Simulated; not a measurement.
Geometry relaxation, with input and output: Cu16O3 (part 4 of 5)

Continued. System: Cu16O3 (slab, 19 atoms in the cell). Method: DFT PBE+D3(BJ), scalar-relativistic, plane waves, PAW, no spin polarisation; cutoff 420 eV, 4×4×1 k-mesh, Gaussian smearing of 0.1 eV. The structure derives from an entry of the Crystallography Open Database. The input holds or restrains some coordinates. It belongs to a series of runs on one base structure; here: 1 O3 a cell, upright, over a bridge Cu-Cu site.

Geometry of the input (Å; fractional positions):
```
5.0394  0.0000  0.0000
0.0000  5.0394  0.0000
0.0000  0.0000  25.5926
Cu 0.2500  0.2500  0.3126
Cu 0.2500  0.7500  0.3126
Cu 0.7500  0.2500  0.3126
Cu 0.7500  0.7500  0.3126
Cu 0.5000  0.5000  0.3822
Cu 0.5000  0.0000  0.3822
Cu 0.0000  0.5000  0.3822
Cu 0.0000  0.0000  0.3822
Cu 0.7500  0.7500  0.4533
Cu 0.7500  0.2500  0.4533
Cu 0.2500  0.7500  0.4533
Cu 0.2500  0.2500  0.4533
Cu 0.0000  0.0000  0.5224
Cu 0.0000  0.5000  0.5224
Cu 0.5000  0.0000  0.5224
Cu 0.5000  0.5000  0.5224
O  -0.0059  0.2517  0.6938
O  -0.1260  0.2869  0.6467
O  0.0000  0.2500  0.6060
```

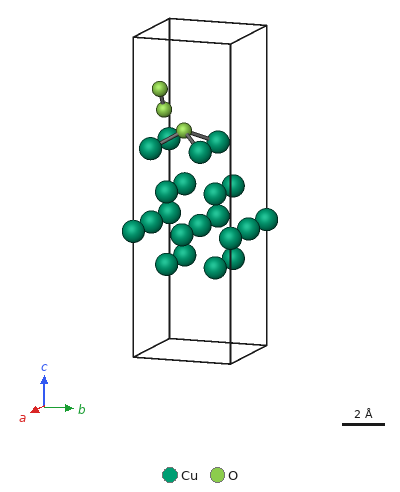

The geometry at step 14 of the log (ball-and-stick view of the cell of the calculation, with the vacuum cut short, seen slightly off an axis).

**Trajectory as extended XYZ, continued**
```
19
Lattice="5.0394 0.0000 0.0000 0.0000 5.0394 0.0000 0.0000 0.0000 25.5926" Properties=species:S:1:pos:R:3:forces:R:3 step=4 energy=-107699.57921
Cu    1.2598    1.2598    8.0000    0.0142  -0.0038   0.0643
Cu    1.2598    3.7795    8.0000    0.0108   0.0028   0.0767
Cu    3.7795    1.2598    8.0000   -0.0166  -0.0036   0.0693
Cu    3.7795    3.7795    8.0000   -0.0111   0.0036   0.0726
Cu    2.5197    2.5197    9.7817   -0.0174   0.0709   0.0580
Cu    2.5197    0.0000    9.7817   -0.0067  -0.0823   0.0603
Cu    0.0000    2.5197    9.7817    0.0010  -0.0319   0.0421
Cu    0.0000    0.0000    9.7817   -0.0132   0.0179   0.0368
Cu    3.7889    3.7720   11.6291    0.0738  -0.0026   0.0447
Cu    3.7813    1.2585   11.6172   -0.0376  -0.0042  -0.0489
Cu    1.2366    3.7745   11.6299   -0.0706   0.0029  -0.0010
Cu    1.2466    1.2568   11.6198    0.0428  -0.0060  -0.1184
Cu   -0.0179   -0.0207   13.4621   -0.0129   0.0880   0.3373
Cu   -0.0117    2.5179   13.4926   -0.0351   0.0739   0.1813
Cu    2.5118   -0.0154   13.3705    0.0099  -0.0164  -0.0366
Cu    2.5064    2.5278   13.3753    0.0327   0.0066  -0.0083
O     0.0790    1.2034   17.3202   -0.1243   0.0166   0.0008
O    -0.5054    1.5907   16.2811   -0.5327   0.0714   0.9641
O     0.3163    1.3517   15.0775    0.6958  -0.2056  -1.7893
19
Lattice="5.0394 0.0000 0.0000 0.0000 5.0394 0.0000 0.0000 0.0000 25.5926" Properties=species:S:1:pos:R:3:forces:R:3 step=6 energy=-107700.05394
Cu    1.2598    1.2598    8.0000    0.0174  -0.0041   0.0533
Cu    1.2598    3.7795    8.0000    0.0164   0.0032   0.0727
Cu    3.7795    1.2598    8.0000   -0.0204  -0.0024   0.0583
Cu    3.7795    3.7795    8.0000   -0.0171   0.0035   0.0737
Cu    2.5197    2.5197    9.7817    0.0031   0.1021   0.0427
Cu    2.5197    0.0000    9.7817    0.0101  -0.1018   0.0341
Cu    0.0000    2.5197    9.7817   -0.0276  -0.0328   0.0145
Cu    0.0000    0.0000    9.7817   -0.0381   0.0312   0.0091
Cu    3.7887    3.7777   11.6337    0.0340   0.0144   0.0296
Cu    3.7793    1.2613   11.6133   -0.0187  -0.0062  -0.0668
Cu    1.2291    3.7792   11.6256   -0.0053   0.0206  -0.0956
Cu    1.2493    1.2591   11.5954    0.0252  -0.0068  -0.1026
Cu   -0.0210   -0.0147   13.4725    0.0097   0.0855   0.1582
Cu   -0.0287    2.5571   13.4730   -0.0985   0.2459  -0.1854
Cu    2.5141   -0.0191   13.3600   -0.0447   0.0800   0.0623
Cu    2.5018    2.5314   13.3651   -0.0328  -0.0989   0.0931
O     0.1969    1.1292   17.2507    0.0416  -0.0158   0.2115
O    -0.4324    1.5070   16.2728   -0.2169  -0.0471   0.1399
O     0.5252    1.3253   14.7653    0.3628  -0.2707  -0.6002
19
Lattice="5.0394 0.0000 0.0000 0.0000 5.0394 0.0000 0.0000 0.0000 25.5926" Properties=species:S:1:pos:R:3:forces:R:3 step=7 energy=-107700.14015
Cu    1.2598    1.2598    8.0000    0.0068  -0.0021   0.0426
Cu    1.2598    3.7795    8.0000    0.0080   0.0018   0.0583
Cu    3.7795    1.2598    8.0000   -0.0101   0.0001   0.0486
Cu    3.7795    3.7795    8.0000   -0.0094   0.0016   0.0693
Cu    2.5197    2.5197    9.7817    0.0138   0.1131   0.0522
Cu    2.5197    0.0000    9.7817    0.0210  -0.1006   0.0403
Cu    0.0000    2.5197    9.7817   -0.0531  -0.0164   0.0144
Cu    0.0000    0.0000    9.7817   -0.0633   0.0286   0.0052
Cu    3.7866    3.7838   11.6404   -0.0418   0.0320   0.0182
Cu    3.7741    1.2641   11.6099    0.0073  -0.0010  -0.0590
Cu    1.2237    3.7850   11.6210    0.0615   0.0143  -0.1155
Cu    1.2486    1.2616   11.5816    0.0003   0.0042  -0.1082
Cu   -0.0280   -0.0023   13.4897   -0.3120  -0.4998  -0.4623
Cu   -0.0449    2.5861   13.4606   -0.2223   0.3538  -0.3339
Cu    2.5066   -0.0142   13.3640   -0.0619   0.0791   0.0965
Cu    2.4912    2.5298   13.3699   -0.0783  -0.1050   0.1063
O     0.2003    1.1353   17.2592    0.2254  -0.0952   0.5362
O    -0.4439    1.4654   16.2846   -0.2405   0.0215  -0.4103
O     0.6177    1.2982   14.5959    0.7488   0.1701   0.4006
19
Lattice="5.0394 0.0000 0.0000 0.0000 5.0394 0.0000 0.0000 0.0000 25.5926" Properties=species:S:1:pos:R:3:forces:R:3 step=9 energy=-107700.49195
Cu    1.2598    1.2598    8.0000    0.0047   0.0013   0.0483
Cu    1.2598    3.7795    8.0000    0.0020  -0.0003   0.0427
Cu    3.7795    1.2598    8.0000   -0.0057   0.0025   0.0411
Cu    3.7795    3.7795    8.0000   -0.0088  -0.0010   0.0803
Cu    2.5197    2.5197    9.7817    0.0323   0.1159   0.0058
Cu    2.5197    0.0000    9.7817    0.0363  -0.0896  -0.0113
Cu    0.0000    2.5197    9.7817   -0.1182   0.0270  -0.0009
Cu    0.0000    0.0000    9.7817   -0.1254  -0.0008  -0.0119
Cu    3.7557    3.7909   11.6436   -0.1242   0.0314  -0.0267
Cu    3.7587    1.2669   11.6060    0.0161   0.0089  -0.0649
Cu    1.2226    3.7888   11.5995    0.0695  -0.0019  -0.1119
Cu    1.2425    1.2637   11.5509   -0.0499   0.0051  -0.1235
Cu   -0.0542   -0.0132   13.4393   -0.1086   0.2692  -0.0019
Cu   -0.0895    2.6230   13.4018    0.0392  -0.4370   0.1977
Cu    2.4790   -0.0078   13.3860   -0.1446   0.1373   0.2154
Cu    2.4508    2.5150   13.3932   -0.1754  -0.1310   0.2414
O     0.2495    1.1248   17.2803    0.2128  -0.0868   0.5219
O    -0.3270    1.3660   16.2376   -0.2481   0.0465  -0.4867
O     0.9509    1.3128   14.3950    0.6967   0.1029  -0.5543
19
Lattice="5.0394 0.0000 0.0000 0.0000 5.0394 0.0000 0.0000 0.0000 25.5926" Properties=species:S:1:pos:R:3:forces:R:3 step=11 energy=-107700.74554
Cu    1.2598    1.2598    8.0000    0.0090   0.0005   0.0440
Cu    1.2598    3.7795    8.0000    0.0058   0.0003   0.0245
Cu    3.7795    1.2598    8.0000   -0.0082   0.0005   0.0248
Cu    3.7795    3.7795    8.0000   -0.0113   0.0000   0.0745
Cu    2.5197    2.5197    9.7817    0.0724   0.1141  -0.0115
Cu    2.5197    0.0000    9.7817    0.0725  -0.0999  -0.0183
Cu    0.0000    2.5197    9.7817   -0.1248   0.0701  -0.0139
Cu    0.0000    0.0000    9.7817   -0.1258  -0.0559  -0.0172
Cu    3.7604    3.7865   11.6527   -0.0634   0.0058  -0.0227
Cu    3.7693    1.2639   11.5990    0.0124   0.0056  -0.0417
Cu    1.2367    3.7836   11.5923    0.0181  -0.0004  -0.0627
Cu    1.2496    1.2618   11.5307   -0.0547   0.0057  -0.0701
Cu   -0.0487   -0.0221   13.4279   -0.0239   0.2118   0.0313
Cu   -0.0634    2.5878   13.4141    0.0599  -0.3020   0.1156
Cu    2.4954   -0.0092   13.4000    0.0286  -0.0125   0.1103
Cu    2.4876    2.5247   13.4022    0.0841   0.0993   0.0653
O    -0.0192    1.2509   17.2285   -0.0142  -0.0056   0.0252
O    -0.4749    1.2553   16.0873   -0.1103   0.0030  -0.0910
O     1.2002    1.2815   14.2241    0.1738  -0.0407  -0.1685
19
Lattice="5.0394 0.0000 0.0000 0.0000 5.0394 0.0000 0.0000 0.0000 25.5926" Properties=species:S:1:pos:R:3:forces:R:3 step=12 energy=-107700.79850
Cu    1.2598    1.2598    8.0000    0.0094  -0.0002   0.0379
Cu    1.2598    3.7795    8.0000    0.0065   0.0005   0.0170
Cu    3.7795    1.2598    8.0000   -0.0079  -0.0001   0.0164
Cu    3.7795    3.7795    8.0000   -0.0094   0.0004   0.0679
Cu    2.5197    2.5197    9.7817    0.0965   0.1109  -0.0175
Cu    2.5197    0.0000    9.7817    0.0954  -0.1047  -0.0185
Cu    0.0000    2.5197    9.7817   -0.1090   0.0844  -0.0216
Cu    0.0000    0.0000    9.7817   -0.1082  -0.0781  -0.0217
Cu    3.7728    3.7829   11.6552    0.0000  -0.0028  -0.0130
Cu    3.7818    1.2620   11.5950   -0.0040   0.0037  -0.0257
Cu    1.2497    3.7805   11.5912   -0.0044   0.0031  -0.0258
Cu    1.2572    1.2609   11.5251   -0.0305   0.0019  -0.0157
Cu   -0.0306   -0.0220   13.4259    0.0045   0.0877   0.0521
Cu   -0.0304    2.5582   13.4268    0.0339  -0.1210   0.0566
Cu    2.5220   -0.0131   13.4055    0.1255  -0.1136   0.0188
Cu    2.5267    2.5360   13.4047    0.0993   0.1076   0.0254
O    -0.1951    1.2515   17.1415   -0.0505  -0.0042  -0.1526
O    -0.6115    1.2449   15.9795   -0.0927   0.0056   0.0174
O     1.2787    1.2637   14.1909   -0.0537   0.0189   0.0048
19
Lattice="5.0394 0.0000 0.0000 0.0000 5.0394 0.0000 0.0000 0.0000 25.5926" Properties=species:S:1:pos:R:3:forces:R:3 step=14 energy=-107700.91306
Cu    1.2598    1.2598    8.0000    0.0074   0.0004   0.0302
Cu    1.2598    3.7795    8.0000    0.0039  -0.0004   0.0052
Cu    3.7795    1.2598    8.0000   -0.0060   0.0005   0.0084
Cu    3.7795    3.7795    8.0000   -0.0024  -0.0005   0.0617
Cu    2.5197    2.5197    9.7817    0.1186   0.1044   0.0114
Cu    2.5197    0.0000    9.7817    0.1181  -0.1057   0.0158
Cu    0.0000    2.5197    9.7817   -0.0759   0.0923  -0.0024
Cu    0.0000    0.0000    9.7817   -0.0755  -0.0938   0.0009
Cu    3.7968    3.7787   11.6626    0.0401   0.0009  -0.0196
Cu    3.7976    1.2602   11.5955   -0.0078  -0.0010  -0.0138
Cu    1.2673    3.7780   11.5976   -0.0060   0.0064   0.0288
Cu    1.2674    1.2601   11.5300    0.0115  -0.0058   0.0323
Cu    0.0002   -0.0208   13.4441    0.0286  -0.0001   0.0811
Cu    0.0134    2.5287   13.4550   -0.0214   0.0383   0.0276
Cu    2.5690   -0.0254   13.4221    0.0610  -0.0754  -0.0284
Cu    2.5802    2.5530   13.4191   -0.0118  -0.0030   0.0195
O    -0.3815    1.2300   16.8532    0.0116   0.0039  -0.1303
O    -0.9116    1.2558   15.7323   -0.1764  -0.0069  -0.1305
O     1.3502    1.2553   14.1823   -0.0172   0.0456   0.0041
19
Lattice="5.0394 0.0000 0.0000 0.0000 5.0394 0.0000 0.0000 0.0000 25.5926" Properties=species:S:1:pos:R:3:forces:R:3 step=16 energy=-107701.02782
Cu    1.2598    1.2598    8.0000    0.0042   0.0009   0.0184
Cu    1.2598    3.7795    8.0000   -0.0001  -0.0010  -0.0072
Cu    3.7795    1.2598    8.0000   -0.0020   0.0008  -0.0042
Cu    3.7795    3.7795    8.0000    0.0025  -0.0010   0.0453
Cu    2.5197    2.5197    9.7817    0.1107   0.1049   0.0548
Cu    2.5197    0.0000    9.7817    0.1103  -0.1082   0.0582
Cu    0.0000    2.5197    9.7817   -0.0477   0.0958   0.0329
Cu    0.0000    0.0000    9.7817   -0.0471  -0.0996   0.0351
Cu    3.8101    3.7776   11.6664    0.0194   0.0032  -0.0158
Cu    3.8025    1.2591   11.5969    0.0001  -0.0017  -0.0102
Cu    1.2718    3.7780   11.6118   -0.0005   0.0035   0.0405
Cu    1.2721    1.2594   11.5409    0.0177  -0.0037   0.0146
Cu    0.0103   -0.0175   13.4694   -0.0012  -0.0109  -0.0091
Cu    0.0180    2.5236   13.4765   -0.0536   0.0506  -0.0376
Cu    2.5863   -0.0355   13.4290    0.0054  -0.0434  -0.0085
Cu    2.5917    2.5591   13.4281   -0.0234   0.0180   0.0006
O    -0.4779    1.2265   16.4927   -0.1098   0.0136  -0.1700
O    -1.1702    1.2586   15.4467    0.1087  -0.0224  -0.0526
O     1.3723    1.2586   14.1789   -0.0945   0.0008   0.0145
19
Lattice="5.0394 0.0000 0.0000 0.0000 5.0394 0.0000 0.0000 0.0000 25.5926" Properties=species:S:1:pos:R:3:forces:R:3 step=17 energy=-107701.06271
Cu    1.2598    1.2598    8.0000    0.0042   0.0007   0.0200
Cu    1.2598    3.7795    8.0000   -0.0012  -0.0008  -0.0092
Cu    3.7795    1.2598    8.0000   -0.0020   0.0007  -0.0065
Cu    3.7795    3.7795    8.0000    0.0027  -0.0008   0.0464
Cu    2.5197    2.5197    9.7817    0.0914   0.1117   0.0494
Cu    2.5197    0.0000    9.7817    0.0925  -0.1130   0.0500
Cu    0.0000    2.5197    9.7817   -0.0446   0.0934   0.0274
Cu    0.0000    0.0000    9.7817   -0.0452  -0.0951   0.0278
Cu    3.8059    3.7786   11.6596   -0.0173   0.0019  -0.0096
Cu    3.7973    1.2594   11.5920   -0.0049   0.0004  -0.0213
Cu    1.2661    3.7791   11.6153   -0.0005   0.0008  -0.0037
Cu    1.2697    1.2595   11.5424    0.0157   0.0004   0.0070
Cu   -0.0010   -0.0160   13.4620   -0.0267  -0.0528  -0.0242
Cu   -0.0024    2.5305   13.4647   -0.0294   0.0653  -0.0297
Cu    2.5745   -0.0405   13.4239   -0.0914   0.0487   0.0320
Cu    2.5735    2.5622   13.4229   -0.1013  -0.0429   0.0188
O    -0.5399    1.2187   16.3452    0.0616   0.0022   0.2393
O    -1.1568    1.2507   15.2522   -0.1374  -0.0154  -0.3272
O     1.3346    1.2610   14.1759    0.2313  -0.0054  -0.0893
19
Lattice="5.0394 0.0000 0.0000 0.0000 5.0394 0.0000 0.0000 0.0000 25.5926" Properties=species:S:1:pos:R:3:forces:R:3 step=19 energy=-107701.11851
Cu    1.2598    1.2598    8.0000    0.0039  -0.0003   0.0225
Cu    1.2598    3.7795    8.0000    0.0003   0.0005  -0.0005
Cu    3.7795    1.2598    8.0000   -0.0034   0.0000   0.0013
Cu    3.7795    3.7795    8.0000   -0.0001   0.0002   0.0554
Cu    2.5197    2.5197    9.7817    0.0543   0.1160  -0.0180
Cu    2.5197    0.0000    9.7817    0.0581  -0.1129  -0.0200
Cu    0.0000    2.5197    9.7817   -0.0420   0.1017  -0.0351
Cu    0.0000    0.0000    9.7817   -0.0458  -0.0988  -0.0360
Cu    3.7896    3.7804   11.6386   -0.0024   0.0004   0.0156
Cu    3.7876    1.2604   11.5699    0.0002   0.0023  -0.0423
Cu    1.2524    3.7814   11.6019   -0.0016   0.0027  -0.0090
Cu    1.2638    1.2603   11.5395   -0.0151  -0.0018  -0.0033
Cu   -0.0176   -0.0256   13.4382   -0.0010  -0.0279   0.0373
Cu   -0.0213    2.5456   13.4359   -0.0032   0.0228   0.0331
Cu    2.5448   -0.0488   13.4051    0.0981  -0.0471   0.0369
Cu    2.5391    2.5727   13.3997    0.1256   0.0460   0.0222
O    -0.8944    1.2015   16.1944   -0.2575   0.0031  -0.7493
O    -1.1876    1.2242   14.9276    0.2753  -0.0095   0.6456
O     1.3412    1.2635   14.1196   -0.2439   0.0027   0.0427
19
Lattice="5.0394 0.0000 0.0000 0.0000 5.0394 0.0000 0.0000 0.0000 25.5926" Properties=species:S:1:pos:R:3:forces:R:3 step=21 energy=-107701.15532
Cu    1.2598    1.2598    8.0000    0.0007  -0.0011   0.0260
Cu    1.2598    3.7795    8.0000    0.0003   0.0023   0.0042
Cu    3.7795    1.2598    8.0000   -0.0003   0.0001   0.0056
Cu    3.7795    3.7795    8.0000    0.0001   0.0002   0.0598
Cu    2.5197    2.5197    9.7817    0.0295   0.1172  -0.0205
Cu    2.5197    0.0000    9.7817    0.0506  -0.1068  -0.0268
Cu    0.0000    2.5197    9.7817   -0.0206   0.1160  -0.0221
Cu    0.0000    0.0000    9.7817   -0.0417  -0.1058  -0.0277
Cu    3.7823    3.7849   11.6368   -0.0021  -0.0037   0.0333
Cu    3.7828    1.2627   11.5638   -0.0060  -0.0045  -0.0053
Cu    1.2613    3.7852   11.6047    0.0040   0.0039  -0.0042
Cu    1.2627    1.2594   11.5454   -0.0015  -0.0032  -0.0061
Cu   -0.0173   -0.0424   13.4361    0.0130   0.0148   0.0144
Cu   -0.0229    2.5615   13.4180    0.0210  -0.0020  -0.0060
Cu    2.5467   -0.0428   13.4384   -0.0132   0.0083   0.0058
Cu    2.5499    2.5642   13.4151   -0.0225  -0.0014  -0.0057
O    -1.2163    0.9992   16.1740   -0.0139  -0.0107  -0.0686
O    -1.2460    1.1061   14.8936    0.0009  -0.0321   0.0706
O     1.2693    1.2771   14.1227    0.0018   0.0082  -0.0268
19
Lattice="5.0394 0.0000 0.0000 0.0000 5.0394 0.0000 0.0000 0.0000 25.5926" Properties=species:S:1:pos:R:3:forces:R:3 step=22 energy=-107701.16414
Cu    1.2598    1.2598    8.0000    0.0001  -0.0024   0.0280
Cu    1.2598    3.7795    8.0000    0.0002   0.0043   0.0066
Cu    3.7795    1.2598    8.0000    0.0001  -0.0001   0.0076
Cu    3.7795    3.7795    8.0000    0.0001   0.0008   0.0620
Cu    2.5197    2.5197    9.7817    0.0241   0.1191  -0.0202
Cu    2.5197    0.0000    9.7817    0.0616  -0.1017  -0.0334
Cu    0.0000    2.5197    9.7817   -0.0185   0.1193  -0.0183
Cu    0.0000    0.0000    9.7817   -0.0558  -0.1022  -0.0312
Cu    3.7806    3.7881   11.6386    0.0002  -0.0021   0.0231
Cu    3.7811    1.2640   11.5652   -0.0028  -0.0028  -0.0137
Cu    1.2619    3.7902   11.6031    0.0006   0.0041  -0.0068
Cu    1.2619    1.2590   11.5442   -0.0024  -0.0005  -0.0126
Cu   -0.0141   -0.0401   13.4392    0.0116   0.0066   0.0234
Cu   -0.0225    2.5630   13.4063    0.0139  -0.0018  -0.0062
Cu    2.5409   -0.0387   13.4453   -0.0166  -0.0006   0.0049
Cu    2.5467    2.5628   13.4075   -0.0217  -0.0010  -0.0070
O    -1.2606    0.8042   16.1735    0.0018  -0.0307  -0.0527
O    -1.2558    0.9867   14.9013   -0.0088  -0.0254   0.0918
O     1.2603    1.2910   14.1339    0.0125   0.0172  -0.0455
19
Lattice="5.0394 0.0000 0.0000 0.0000 5.0394 0.0000 0.0000 0.0000 25.5926" Properties=species:S:1:pos:R:3:forces:R:3 step=24 energy=-107701.18638
Cu    1.2598    1.2598    8.0000   -0.0012  -0.0040   0.0301
Cu    1.2598    3.7795    8.0000   -0.0001   0.0060   0.0085
Cu    3.7795    1.2598    8.0000    0.0010  -0.0009   0.0091
Cu    3.7795    3.7795    8.0000    0.0001   0.0016   0.0644
Cu    2.5197    2.5197    9.7817    0.0242   0.1177  -0.0212
Cu    2.5197    0.0000    9.7817    0.0801  -0.0953  -0.0427
Cu    0.0000    2.5197    9.7817   -0.0276   0.1229  -0.0150
Cu    0.0000    0.0000    9.7817   -0.0827  -0.1005  -0.0400
Cu    3.7770    3.7906   11.6438    0.0041  -0.0010  -0.0099
Cu    3.7774    1.2640   11.5690   -0.0009  -0.0024  -0.0001
Cu    1.2621    3.7949   11.6000   -0.0059   0.0117   0.0012
Cu    1.2585    1.2577   11.5383    0.0024  -0.0038   0.0180
Cu   -0.0146   -0.0396   13.4472    0.0067   0.0413   0.0743
Cu   -0.0254    2.5635   13.3922    0.0254  -0.0305  -0.0049
Cu    2.5351   -0.0348   13.4540   -0.0224   0.0396   0.0361
Cu    2.5412    2.5565   13.4005   -0.0513  -0.0276  -0.0053
O    -1.3662    0.4389   16.2176    0.0577   0.0359  -0.3866
O    -1.2763    0.7889   14.9786   -0.0475  -0.1330   0.3571
O     1.2407    1.3068   14.1501    0.0378   0.0223  -0.0703
```

Timing: a run of the PBE+D3(BJ) relaxation behind this (19 atoms in its input) took 30 min of wall time on 4 threads of Intel Xeon Platinum 8488C (Sapphire Rapids), with a peak memory of 3 GiB. Command: `dft run input.yaml --threads 4 --pin off --max-ram 12288MiB --backend cpu --events-out ev --progress --plain --runs-dir out`. The host was shared, and the program was a development build.
